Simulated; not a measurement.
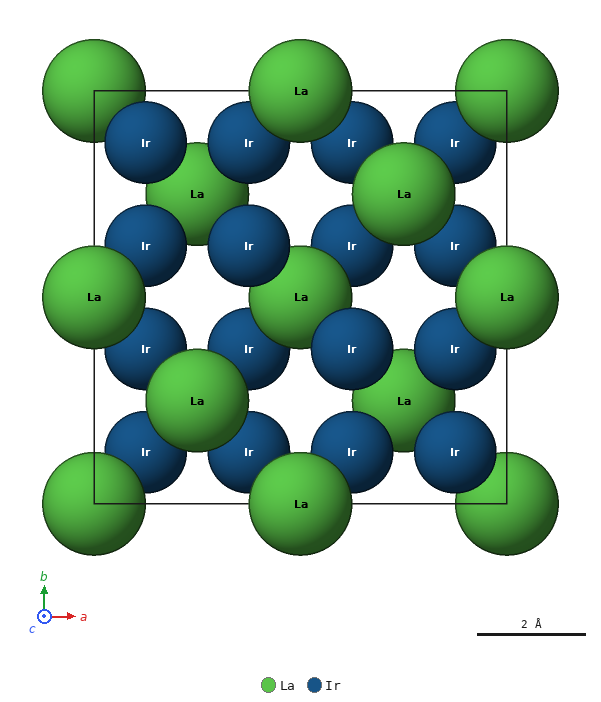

Figure 1. The input geometry (spheres-only view of the cell 4 times as large as that of the calculation, set on its symmetry axes, along the c axis). An atom can appear more than once, as a periodic image.

**Single-point calculation of LaIr2**

System: LaIr2 (Fd-3m, 6 atoms in the cell).
Method: DFT PBEsol, scalar-relativistic, plane waves, PAW, no spin polarisation.

The structure was built on a prototype by a generator; it need not be a known phase.

**Input**
```yaml
crystal:
  lattice:
    - [0.0, 3.85576486, 3.85576486]
    - [3.85576486, 0.0, 3.85576486]
    - [3.85576486, 3.85576486, 0.0]
  atoms:
    - { symbol: La, position: [0.75, 0.75, 0.75] }
    - { symbol: La, position: [0.5, 0.5, 0.5] }
    - { symbol: Ir, position: [0.125, 0.125, 0.125] }
    - { symbol: Ir, position: [0.625, 0.125, 0.125] }
    - { symbol: Ir, position: [0.125, 0.625, 0.125] }
    - { symbol: Ir, position: [0.125, 0.125, 0.625] }
basis:
  ecutwfc: 420
kpoints:
  mp_grid: { grid: [4, 4, 4] }
hamiltonian:
  xc: pbesol
scf:
  occupations: { method: gaussian, width: 0.1 }
output:
  forces: true
  stress: true
  eigenvalues: true
```

Run on 8 threads of AMD EPYC (Zen 3), 32 GiB of memory available, shared host.

Command:
```bash
dft run input.yaml --threads 8 --pin off --max-ram 14336MiB --backend cpu --events-out ev --progress --plain --runs-dir out
```

**The program's output**
```
Engine: dft, x86_64-unknown-linux-gnu
Pseudopotentials: kind: paw
Pseudopotential: La, paw, valence charge 11, recommended cutoff 420 eV (normal), La.paw
Pseudopotential: Ir, paw, valence charge 17, recommended cutoff 420 eV (normal), Ir.paw
Functional definition: PBEsol
  exchange = pbesol_x
  correlation = pbesol_c
Crystal: 6 atoms, lattice volume = 114.647 Å³
Basis set: ecut = 420 eV, 2229 PW (Γ), exchange–correlation on 80×80×80 points (8 copies of the dense FFT grid, shifted against one another)
Bands: 54, of which v1, the nominal top of the filled ones, is band 45 counted from 1 (44 counted from 0)
Symmetry: 48 space group operations
Space group: Fd-3m (ITA 227), of the structure as read, at distance tolerance 4.9e-5 Å
k-points: 8 of 64
Non-local potential: La, projectors of the file, l = 0: 3, l = 1: 2, l = 2: 2, l = 3: 3
Non-local potential: Ir, projectors of the file, l = 0: 3, l = 1: 2, l = 2: 2, l = 3: 1
PAW form: soft (Blöchl's): semilocal exchange-correlation on the pseudo side does not see the compensation charge
PAW frozen core: La, regenerated for the run's functional, and the local potential with it (the file was generated under x = pbe(κ = 0.804, μ = 0.2195149727645171), c = pbe(β = 0.06672455060314922))
PAW frozen core: Ir, regenerated for the run's functional, and the local potential with it (the file was generated under x = pbe(κ = 0.804, μ = 0.2195149727645171), c = pbe(β = 0.06672455060314922))
PAW one-centre angular grid: La, 590 points (default); XC on 64 Gauss nodes
PAW one-centre angular grid: Ir, 590 points (default); XC on 64 Gauss nodes
Initial density: superposition of atomic densities (neutral atoms: chi_scale 0, normalization atom), corrected by the library's trained network
Initial wavefunctions: pseudopotential atomic-orbital guess
Functional: x = pbesol(κ = 0.804, μ = 0.12345679012345678), c = pbesol(β = 0.046)
SCF iter   1: F=—  HF=-59522.738663 eV  |F-HF|=—  |Δ(HF+E_count)|=         —  Δρ=4.47e-3  dr2=1.65e-2  ethr=1.77e-3  ⟨swp⟩=6.1  Hψ=1767  notcnv=0
preconditioner: auto → Kerker (q_TF=auto, 2.620 Å⁻¹)  [metal: Δε(μ)=0.062 eV  Ē_g=7.527 eV  σ=0.100 eV  W_gap=0.34  n_scr=26 (ndim 8)  ℏωp=25.5 eV  f_vac=0.000  D(μ)=5.55/eV (n_scr^D=58)]
SCF iter   2: F=—  HF=-59522.735067 eV  |F-HF|=—  |Δ(HF+E_count)|=   3.60e-3  Δρ=2.32e-3  dr2=4.13e-3  ethr=1.83e-5  ⟨swp⟩=3.1  Hψ=827  notcnv=0
SCF iter   3: F=—  HF=-59522.734196 eV  |F-HF|=—  |Δ(HF+E_count)|=   8.72e-4  Δρ=3.56e-4  dr2=2.27e-4  ethr=4.59e-6  ⟨swp⟩=2.0  Hψ=596  notcnv=0
SCF iter   4: F=—  HF=-59522.734175 eV  |F-HF|=—  |Δ(HF+E_count)|=   2.09e-5  Δρ=1.92e-4  dr2=5.17e-5  ethr=2.52e-7  ⟨swp⟩=2.0  Hψ=740  notcnv=0
SCF iter   5: F=—  HF=-59522.734155 eV  |F-HF|=—  |Δ(HF+E_count)|=   1.93e-5  Δρ=4.41e-5  dr2=2.46e-6  ethr=5.74e-8  ⟨swp⟩=2.0  Hψ=571  notcnv=0
SCF iter   6: F=-59522.734155 eV  HF=-59522.734155 eV  |F-HF|=6.13e-8  |Δ(HF+E_count)|=   5.62e-7  Δρ=8.36e-6  dr2=8.98e-8  ethr=1.11e-10  ⟨swp⟩=11.0  Hψ=2497  notcnv=0
SCF 1 converged in 6 iterations: F = -59522.734155 eV  dr2 = 8.98e-8
  greatest PAW one-centre occupation: 1.000 electrons in one spin orbital (limit 2), on the Ir atom at site 3 (counted from 0), in its partial waves of l = 0
```

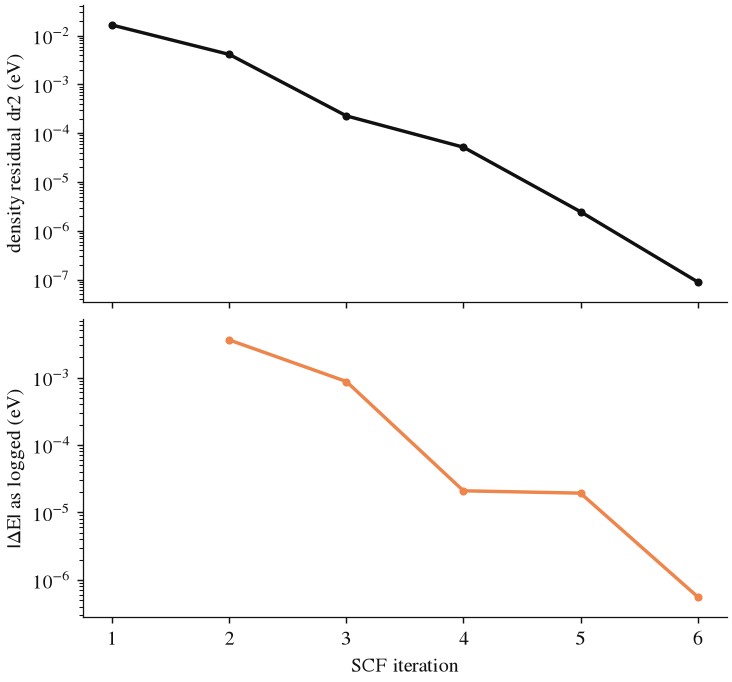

Figure 2. Convergence of the self-consistent field: density residual dr2 and size of the energy change against the SCF iteration. The residual falls at every step.

```
SCF converged after 6 iterations
Free energy (F): -59522.734155 eV
Harris-Foulkes:  -59522.734155 eV  (|F-HF|=6.13e-8)
Internal energy: -59522.706595 eV  (E = F + TS)
E sigma→0 (E₀):  -59522.720375 eV
Entropy (-TS):   -0.027560 eV (-4.593 meV/atom)
Fermi energy:    19.280566 eV
--- Per-component energies (eV) ---
  E_band       = -598.059358
  E_kinetic    = 2880.009130
  E_local      = -6920.769680  (includes V_loc(G=0)·N_el)
  E_nonlocal   = 503.643230
  E_hartree    = 2752.512515
  E_xc         = -1343.649702
  E_vxc        = -1494.580521  (∫ρ·V_xc dr)
  E_paw        = -47014.815809  (= ΣΔE_a)
  E_vpaw       = -1071.412643  (= ΣTr[D̂ρ^β])
  E_aug_tail   = 0.000225  (compensation charges beyond the density's cutoff)
  E_ewald      = -10381.036662
  E_core_change = 1.400158  (= ΣΔE_core)
  E_smearing   = -0.027560  (= −TS)
  E_closure    = -0.000000  (closes the sum)
  Σ components = -59522.734155   (vs F -59522.734155, Δ=0.00e0)
--- Forces (eV/Å), atoms counted from 1 ---
  atom   1  La    -0.00000000    -0.00000000    -0.00000000
  atom   2  La     0.00000000     0.00000000     0.00000000
  atom   3  Ir     0.00000000    -0.00000000    -0.00000000
  atom   4  Ir     0.00000000    -0.00000000    -0.00000000
  atom   5  Ir     0.00000000    -0.00000000    -0.00000000
  atom   6  Ir     0.00000000    -0.00000000    -0.00000000
  max |Σ_I F_I| component: 1.73e-18 eV/Å
--- Stress (GPa, compression-positive) ---
       -5.045309      -0.000000      -0.000000
        0.000000      -5.045309      -0.000000
       -0.000000       0.000000      -5.045309
  P = ⅓ Tr σ = -5.0453 GPa (-50.453 kbar)
--- Band table (eV; the first three rows and the last of 8) ---
  k-point 0: bands = ["-72.4331", "-72.3913", "-72.3913", "-72.3913", "-29.8462", "-29.4356", "-29.4356", "-29.4356", "-29.2590", "-29.2590", "-29.0921", "-29.0921", "-29.0921", "-29.0393", "-29.0393", "-29.0393", "-12.8014", "-12.3203", "2.9648", "2.9648", "2.9648", "3.9515", "3.9515", "3.9515", "11.0798", "13.8067", "13.8067", "13.8067", "14.0261", "15.2749", "15.2749", "16.2924", "16.2924", "16.2924", "18.3007", "18.3007", "18.3007", "18.3018", "18.3018", "18.6455", "18.6455", "18.6455", "18.7107", "18.7107", "20.0310", "20.0310", "20.0310", "20.1573", "21.3747", "21.3747", "21.3747", "21.7622", "21.7622", "21.7622"]
  k-point 1: bands = ["-72.4287", "-72.3957", "-72.3913", "-72.3913", "-29.7915", "-29.4349", "-29.4143", "-29.4143", "-29.2436", "-29.2436", "-29.1524", "-29.1088", "-29.1088", "-29.0606", "-29.0606", "-29.0393", "-12.7489", "-12.3732", "2.9314", "2.9314", "2.9638", "3.9046", "4.0052", "4.0052", "11.7154", "14.0716", "14.1067", "14.1067", "14.6663", "15.4973", "15.4973", "15.7590", "16.0457", "16.0457", "17.6032", "17.7333", "17.7333", "17.9683", "17.9683", "18.1400", "18.5246", "18.6033", "18.6033", "19.0449", "19.0449", "19.7345", "20.0147", "20.0147", "21.2480", "21.2480", "21.3735", "21.7861", "21.8702", "21.8702"]
  k-point 2: bands = ["-72.4227", "-72.4018", "-72.3913", "-72.3913", "-29.7243", "-29.4331", "-29.3926", "-29.3926", "-29.2263", "-29.1951", "-29.1951", "-29.1702", "-29.1702", "-29.0708", "-29.0708", "-29.0393", "-12.6765", "-12.4459", "2.8605", "2.9024", "2.9024", "4.0016", "4.0537", "4.0537", "12.4718", "14.4171", "14.4171", "14.7658", "15.0353", "15.6217", "15.9674", "15.9674", "16.2593", "16.4453", "16.4453", "16.4612", "16.4612", "16.5159", "17.4419", "17.4419", "18.4146", "18.5050", "18.5050", "19.0797", "19.0797", "20.0278", "20.0278", "20.3225", "21.3729", "21.6543", "21.6543", "21.7940", "21.8209", "22.0759"]
  k-point 7: bands = ["-72.4122", "-72.4122", "-72.3913", "-72.3913", "-29.5892", "-29.5892", "-29.3394", "-29.3394", "-29.2308", "-29.2308", "-29.1853", "-29.1853", "-29.1105", "-29.1105", "-29.0873", "-29.0873", "-12.5611", "-12.5611", "2.7227", "2.7227", "3.4645", "3.4645", "4.2140", "4.2140", "13.6062", "13.6062", "15.1253", "15.1253", "15.4597", "15.4597", "15.5442", "15.5442", "16.3556", "16.3556", "16.3801", "16.3801", "16.8871", "16.8871", "17.0046", "17.0046", "18.1206", "18.1206", "18.2504", "18.2504", "19.2586", "19.2586", "20.5471", "20.5471", "21.5178", "21.5178", "21.5367", "21.5367", "22.0185", "22.0185"]
```

**Summary**

| quantity | value |
| --- | --- |
| outcome | converged |
| space group (tolerance 0.01 Å) | Fd-3m (227) |
| electrons treated | 90 |
| free energy | −59522.7342 eV |
| Fermi energy | 19.281 eV |
| gap on the k-point mesh | none (metallic) |
| pressure | −5.05 GPa |
| largest force (length of the vector) | under 0.001 eV/Å |
| wall time | 1.2 s (CPU time 6.2 s) |
| peak memory | 0.56 GiB |

**Remarks**

Spin–orbit coupling is left out, which matters for Ir. The cell is under a tension of 5.0 GPa at this level, so it is not at its equilibrium volume.
